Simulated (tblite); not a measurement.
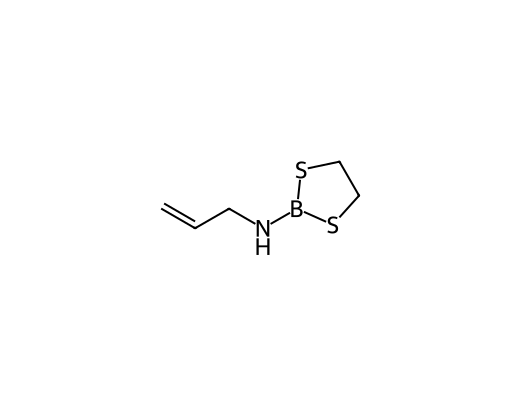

The picture comes from a calculation with tblite.

A structural formula.

> Give its SMILES.

C=CCNB1SCCS1

> What is the molecular formula?

C5H10BNS2.

> An optimisation with GFN2-xTB gave a structure of which point group?

C1. Other conformers may differ.

The GFN2-xTB harmonic vibrations run behind this (19 atoms in its input) took 0.86 s on one thread of Arm Neoverse V1, with a peak memory of 0.18 GiB. The host was shared with other jobs.
